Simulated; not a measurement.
# Simulated STM of Cu(100)-c(2x2)-Si surface alloy, part 2 of 3

What would an STM show on Cu(100)-c(2x2)-Si surface alloy at several biases?

Plane-wave DFT, PBE, built-in PAW (the session's first sound run).

So far, work function, upper face (eV): step 2 (relaxing the slab) 4.70.

### 3. Images and spectra

This step: plane-wave DFT, PBE, built-in PAW; Tersoff-Hamann images.

In the Tersoff-Hamann model the current follows the density of the states between the Fermi level and the bias, at the tip's place. That density is a faint tail, so the mesh is dense, empty bands are added and converged tightly, and narrow windows give the spectrum.

File input.yaml:

```yaml
crystal:
  lattice:
    - [3.61, 0.0, 0.0]
    - [0.0, 3.61, 0.0]
    - [0.0, 0.0, 22.715]
  atoms:
    - { symbol: Cu, position: [0.0, 0.5, 0.3742020691] }
    - { symbol: Cu, position: [0.5, 0.0, 0.3742020691] }
    - { symbol: Cu, position: [0.0, 0.0, 0.4536649791] }
    - { symbol: Cu, position: [0.5, 0.5, 0.4536649791] }
    - { symbol: Cu, position: [0.0, 0.5, 0.535139354] }
    - { symbol: Cu, position: [0.5, 0.0, 0.535139354] }
    - { symbol: Cu, position: [0.0, 0.0, 0.6169432832] }
    - { symbol: Si, position: [0.5, 0.5, 0.6120752348] }
kpoints:
  mp_grid: { grid: [16, 16, 1] }
hamiltonian:
  xc: pbe
scf:
  occupations: { method: fermi_dirac, width: 0.05 }
  convergence: { dr2_threshold: 1.0e-09 }
  n_extra_bands: 18
efield:
  axis: 3
  dipole_correction: true
  ramp_position: 0.97
  ramp_width: 0.06
output:
  band_densities:
    - { e_range: [-0.1, 0] }
    - { e_range: [-0.5, 0] }
    - { e_range: [-1.0, 0] }
    - { e_range: [0, 0.1] }
    - { e_range: [0, 0.5] }
    - { e_range: [0, 1.0] }
    - { e_range: [-2.0, -1.8] }
    - { e_range: [-1.8, -1.6] }
    - { e_range: [-1.6, -1.4] }
    - { e_range: [-1.4, -1.2] }
    - { e_range: [-1.2, -1.0] }
    - { e_range: [-1.0, -0.8] }
    - { e_range: [-0.8, -0.6] }
    - { e_range: [-0.6, -0.4] }
    - { e_range: [-0.4, -0.2] }
    - { e_range: [-0.2, 0.0] }
    - { e_range: [0.0, 0.2] }
    - { e_range: [0.2, 0.4] }
    - { e_range: [0.4, 0.6] }
    - { e_range: [0.6, 0.8] }
    - { e_range: [0.8, 1.0] }
    - { e_range: [1.0, 1.2] }
    - { e_range: [1.2, 1.4] }
    - { e_range: [1.4, 1.6] }
    - { e_range: [1.6, 1.8] }
    - { e_range: [1.8, 2.0] }
  band_residual_tolerance: 0.0001
  dos: { projected: true, e_range: [-5, 4] }
  write_potential: true
  write_density: true
  volumetric_format: npy
```

Command:

```sh
$ dft run input.yaml --threads 4 --pin off --max-ram 6144MiB --backend cpu --events-out ev --progress --plain --runs-dir out
```

Numbers of over 12 decimals in the logs are rounded to 6 here.

Output:

```text
[...]
Crystal: 8 atoms, lattice volume = 296.024 Å³
Basis set: ecut = 420 eV, 5755 PW (Γ)
Bands: 87, of which v1, the nominal top of the filled ones, is band 69 counted from 1 (68 counted from 0)
Symmetry: 8 space group operations
[...]
k-points: 45 of 256
[...]
SCF iter   1: F=—  HF=-47009.936030 eV  |F-HF|=—  |Δ(HF+E_count)|=         —  Δρ=3.38e-3  dr2=1.30e-1  ethr=1.77e-3  p=-0.012 e·Å  D=-7.64e-3 V/Å  ΔV_dip=0.17 eV  dr2_dipole=4.10e-2  V_vac-E_F(+/−)=4.58/4.40 eV  ⟨swp⟩=8.3  Hψ=17931  notcnv=0  defer=208
[...]
SCF iter  13: F=-47009.943214 eV  HF=-47009.943214 eV  |F-HF|=9.90e-10  |Δ(HF+E_count)|=   9.39e-9  Δρ=3.28e-7  dr2=2.65e-10  ethr=1.00e-12  p=-0.014 e·Å  D=-8.32e-3 V/Å  ΔV_dip=0.19 eV  dr2_dipole=7.77e-12  V_vac-E_F(+/−)=4.69/4.51 eV  ⟨swp⟩=18.5  Hψ=18279  notcnv=0
[...]
SCF 1 converged in 13 iterations: F = -47009.943214 eV  dr2 = 2.65e-10
[...]
WARN: The output density's exchange-correlation potential varies sharply where the density is thin. Do not read a vacuum level from v_tot or v_xc, or from such a field of the output density. On a cell that repeats whose density bears no net charge and no dipole along the vacuum's axis use v_es (v_loc + v_h of the components); under efield.dipole_correction with no amplitude use v_es + v_field, which holds any externa [...]
SCF converged after 13 iterations
Free energy (F): -47009.943214 eV
[...]
Internal energy: -47009.920138 eV  (E = F + TS)
E sigma→0 (E₀):  -47009.931676 eV
Entropy (-TS):   -0.023076 eV (-2.884 meV/atom)
Fermi energy:    2.182609 eV
Dipole field:    D = -0.008319 V/Å  (p = -0.013610 e·Å, saw-weighted, corrected)
Work function:   Φ+ = 4.6947 eV   Φ− = 4.5057 eV
[...]
--- Band table (eV; the first three rows and the last of 45) ---
  k-point 0: bands = [... 65 lower, 0.7384, 1.1258, 2.5911, 2.6540, 2.6540, 5.5102, 5.5102, 5.8276, ... 14 higher]
  k-point 1: bands = [... 65 lower, 0.7318, 1.0879, 2.3673, 2.6912, 2.7390, 5.0979, 5.5945, 6.0393, ... 14 higher]
  k-point 2: bands = [... 65 lower, 0.8990, 0.9900, 1.7710, 2.9598, 2.9746, 4.2641, 5.8384, 6.2291, ... 14 higher]
  k-point 44: bands = [... 65 lower, 0.6408, 0.7372, 1.5821, 1.7958, 1.7958, 2.1411, 2.1444, 4.0454, ... 14 higher]
--- Band densities, each state counted as filled ---
  window                                       electrons  max residual (eV)  cut levels
  e_range: [-0.1, 0]                            0.265625             3.8e-6           0
  e_range: [-0.5, 0]                            1.484375             3.8e-6           0
  e_range: [-1, 0]                              3.039062             3.8e-6           0
  e_range: [0, 0.1]                             0.343750             1.9e-5           0
  e_range: [0, 0.5]                             1.585938             3.8e-5           0
  e_range: [0, 1]                               2.929688             4.8e-5           0
  e_range: [-2, -1.8]                           5.210938             1.8e-6           0
  e_range: [-1.8, -1.6]                         4.117188             1.0e-6           0
  e_range: [-1.6, -1.4]                         3.742188             2.7e-6           0
  e_range: [-1.4, -1.2]                         1.375000             1.5e-6           0
  e_range: [-1.2, -1]                           0.695312             1.5e-6           0
  e_range: [-1, -0.8]                           0.906250             1.4e-6           0
  e_range: [-0.8, -0.6]                         0.429688             1.4e-6           0
  e_range: [-0.6, -0.4]                         0.687500             1.4e-6           0
  e_range: [-0.4, -0.2]                         0.437500             2.4e-6           0
  e_range: [-0.2, 0]                            0.578125             3.8e-6           0
  e_range: [0, 0.2]                             0.562500             2.4e-5           0
  e_range: [0.2, 0.4]                           0.625000             3.8e-5           0
  e_range: [0.4, 0.6]                           0.773438             3.1e-5           0
  e_range: [0.6, 0.8]                           0.250000             2.3e-5           0
  e_range: [0.8, 1]                             0.718750             4.8e-5           0
  e_range: [1, 1.2]                             0.343750             3.5e-5           0
  e_range: [1.2, 1.4]                           0.640625             3.4e-5           0
  e_range: [1.4, 1.6]                           0.437500             3.2e-5           0
  e_range: [1.6, 1.8]                           0.468750             3.5e-5           0
  e_range: [1.8, 2]                             0.554688             2.2e-5           0
```

The job ended after 33 s (4 threads of Intel Xeon Platinum 8488C (Sapphire Rapids), shared host; peak memory 1.6 GiB; 2.1 min of CPU time).

Numbers from this step:

| Property | Result |
| --- | --- |
| energy at zero smearing | -47009.9317 eV |
| work function, upper face | 4.695 eV |
| work function, lower face | 4.506 eV |
| dipole along the normal | -0.01361 e·Å |
| decay constant at -0.1 V | 1.203 Å⁻¹ |
| decay constant at -0.5 V | 1.220 Å⁻¹ |
| decay constant at -1 V | 1.227 Å⁻¹ |
| decay constant at +0.1 V | 1.226 Å⁻¹ |
| decay constant at +0.5 V | 1.213 Å⁻¹ |
| decay constant at +1 V | 1.145 Å⁻¹ |
| step between the vacuum levels | 0.1890 eV |

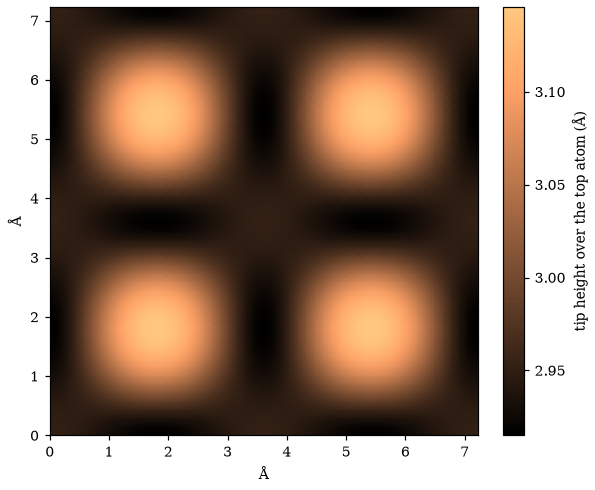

Tip height over the top atom over a1 and a2. Constant current at the density 1.517e-04 e/Å^3, sample bias +0.5 V. The cell is repeated, with its origin at the lower left corner.

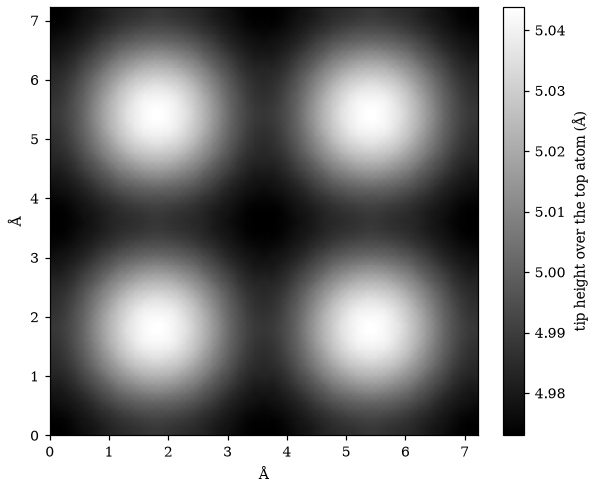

Tip height over the top atom over a1 and a2. Constant current at the density 1.188e-06 e/Å^3, sample bias +0.5 V. The cell is repeated, with its origin at the lower left corner.

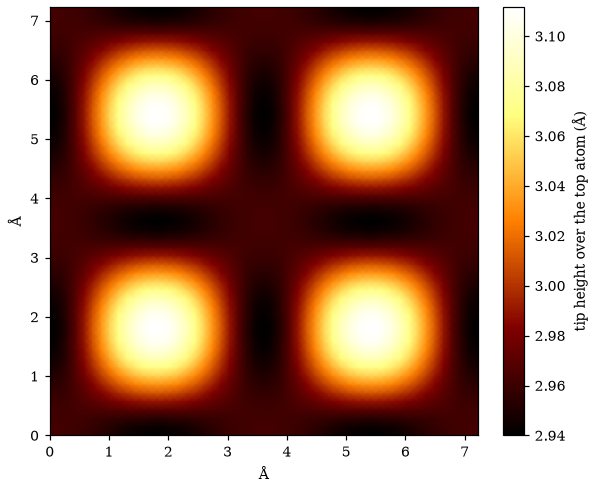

Tip height over the top atom over a1 and a2. Constant current at the density 2.532e-05 e/Å^3, sample bias -0.1 V. The cell is repeated, with its origin at the lower left corner.

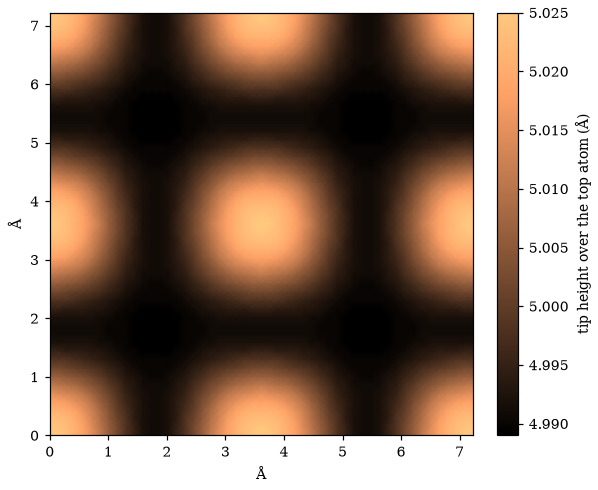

Tip height over the top atom over a1 and a2. Constant current at the density 9.132e-07 e/Å^3, sample bias -0.5 V. The cell is repeated, with its origin at the lower left corner.

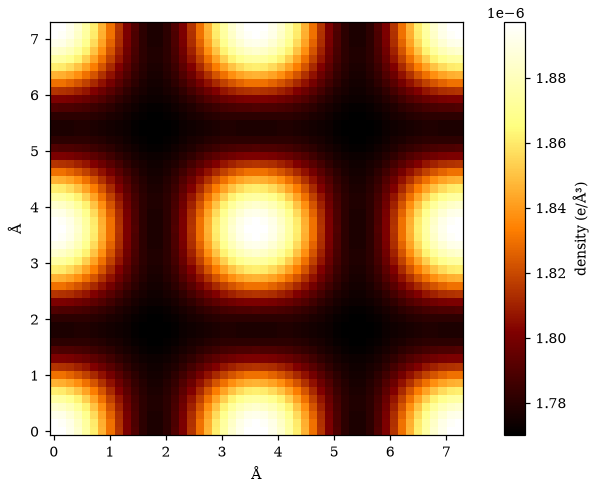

Density over a1 and a2. Constant height 5 Å over the top atom, sample bias -1 V. The cell is repeated, with its origin at the lower left corner.

Table of local density of states 4 A over the top atom by energy, zero at the Fermi level; values in e/(Å³ eV):

| energy (eV) | mean over the cell | over Si (atom 8) | over Cu (atom 7) |
| --- | --- | --- | --- |
| -1.90 | 5.6e-6 | 5.5e-6 | 6.2e-6 |
| -1.70 | 5.6e-6 | 5.5e-6 | 6.2e-6 |
| -1.50 | 1.9e-5 | 1.9e-5 | 1.9e-5 |
| -1.30 | 2.3e-5 | 2.3e-5 | 2.5e-5 |
| -1.10 | 9.4e-6 | 1.1e-5 | 8.4e-6 |
| -0.90 | 2.6e-5 | 2.4e-5 | 3.1e-5 |
| -0.70 | 1.2e-5 | 1.4e-5 | 1.1e-5 |
| -0.50 | 3.4e-5 | 3.8e-5 | 3.3e-5 |
| -0.30 | 1.0e-5 | 6.9e-6 | 1.5e-5 |
| -0.10 | 2.6e-5 | 2.7e-5 | 2.6e-5 |
| -0.05 | 2.4e-5 | 2.7e-5 | 2.3e-5 |
| 0.05 | 4.5e-5 | 4.7e-5 | 4.7e-5 |
| 0.10 | 2.6e-5 | 2.8e-5 | 2.7e-5 |
| 0.30 | 2.8e-5 | 3.6e-5 | 2.4e-5 |
| 0.50 | 3.0e-5 | 4.2e-5 | 2.4e-5 |
| 0.70 | 2.2e-5 | 1.9e-5 | 2.5e-5 |
| 0.90 | 6.1e-5 | 5.6e-5 | 7.1e-5 |
| 1.10 | 3.1e-5 | 2.8e-5 | 3.8e-5 |
| 1.30 | 5.7e-5 | 6.1e-5 | 5.8e-5 |
| 1.50 | 3.9e-5 | 3.6e-5 | 4.3e-5 |
| 1.70 | 6.3e-5 | 5.2e-5 | 7.7e-5 |
| 1.90 | 7.9e-5 | 3.7e-5 | 1.5e-4 |

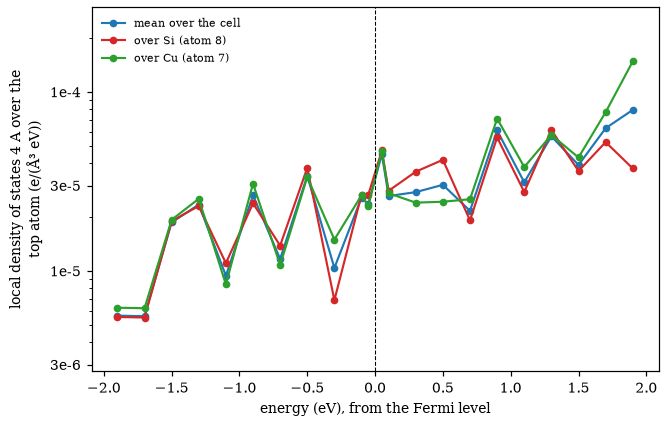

Local density of states 4 A over the top atom, plotted against energy.

States from 0 to 0.1 eV. The planar mean of the window's density by height over the top atom:

| height over the top atom (Å) | planar mean of the window's density (e/Å³) |
| --- | --- |
| 1.50 | 0.00134 |
| 1.75 | 8.2e-4 |
| 2.00 | 4.8e-4 |
| 2.25 | 2.8e-4 |
| 2.50 | 1.6e-4 |
| 2.75 | 8.9e-5 |
| 3.00 | 5.0e-5 |
| 3.25 | 2.8e-5 |
| 3.50 | 1.5e-5 |
| 3.75 | 8.3e-6 |
| 4.00 | 4.5e-6 |
| 4.25 | 2.4e-6 |
| 4.50 | 1.3e-6 |
| 4.75 | 6.9e-7 |
| 5.00 | 3.7e-7 |
| 5.25 | 2.0e-7 |
| 5.50 | 1.1e-7 |
| 5.75 | 5.6e-8 |
| 6.00 | 3.0e-8 |
| 6.25 | 1.6e-8 |
| 6.50 | 8.3e-9 |
| 6.75 | 4.4e-9 |
| 7.00 | 2.3e-9 |

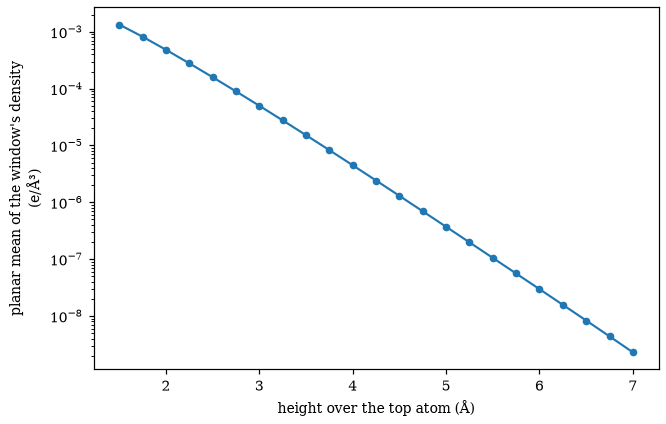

Planar mean of the window's density against height over the top atom.

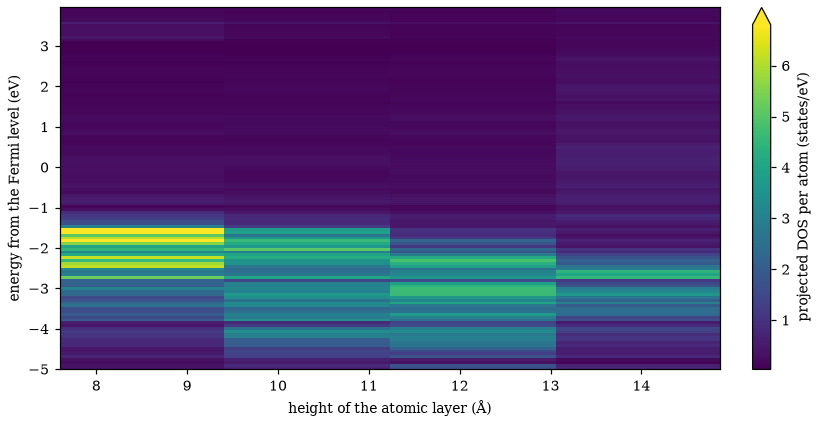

Projected DOS per atom over height of the atomic layer and energy from the Fermi level. Layers: Cu2 Cu2 Cu2 CuSi from below.

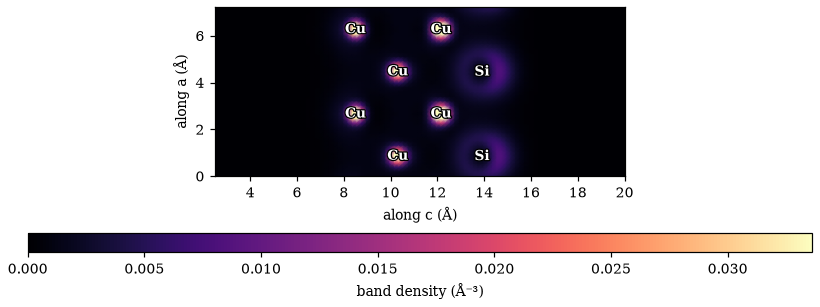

Band density in the ca plane at fractional y = 0.500, with atoms of Cu and Si within 0.2 Å of it. The map starts off the cell's origin, so that atoms lie inside it. The far vacuum is left out of the map.

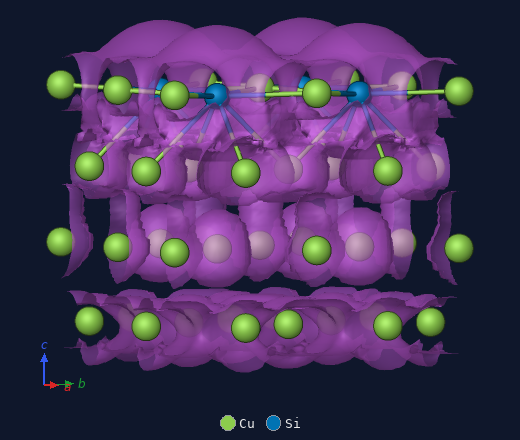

Surface of band density = 0.0015 Å⁻³, which holds about 70 % of the integral of its size. 2×2×1 cells are drawn.

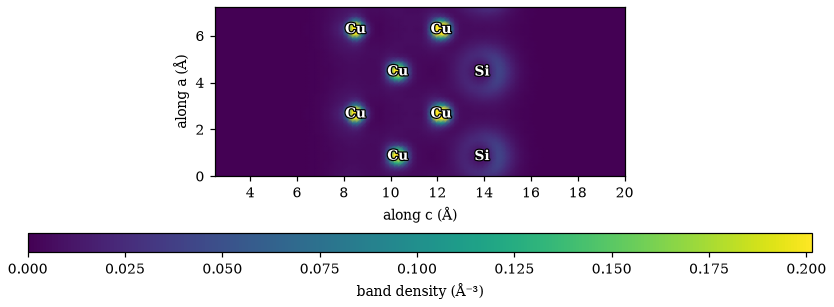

Band density in the ca plane at fractional y = 0.500, with atoms of Cu and Si within 0.2 Å of it. The map starts off the cell's origin, so that atoms lie inside it. The far vacuum is left out of the map.

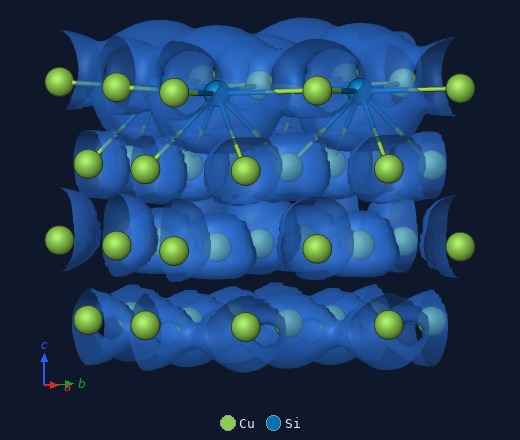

Surface of band density = 0.0082 Å⁻³, which holds about 70 % of the integral of its size. 2×2×1 cells are drawn.

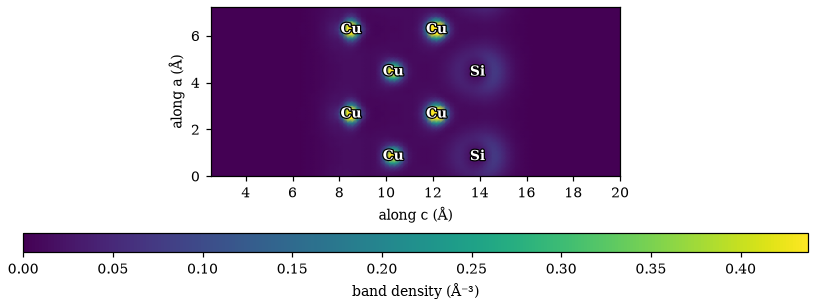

Band density in the ca plane at fractional y = 0.500, with atoms of Cu and Si within 0.2 Å of it. The map starts off the cell's origin, so that atoms lie inside it. The far vacuum is left out of the map.

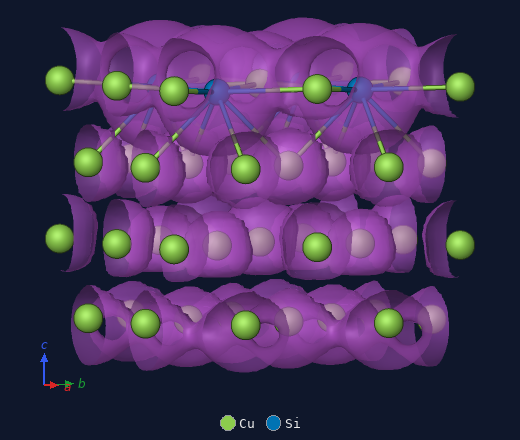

Surface of band density = 0.017 Å⁻³, which holds about 70 % of the integral of its size. 2×2×1 cells are drawn.

By hand: a state at energy E under a flat barrier decays with κ = 0.512 √(barrier in eV) Å⁻¹. For the window at +0.1 V the mean barrier is 4.69 − (+0.05) = 4.64 eV, so κ = 1.10 Å⁻¹ for states at the zone centre; the fit gives 1.23 Å⁻¹. It is larger, as for states with momentum along the surface, which decay faster.

Over the biases and setpoints the corrugation runs from 0.020 to 0.23 Å.

(Part 2 of 3 ends here.)

[Logs are printed without paths, hosts, clocks, repeated set-up lines and the standing remarks that a program may print on its own settings, such as how far it seeks lower states.]

[Hosts, paths, dates, database ids (printed as entryN), source tags and the programs' standing remarks are cut or masked in the printed files.]
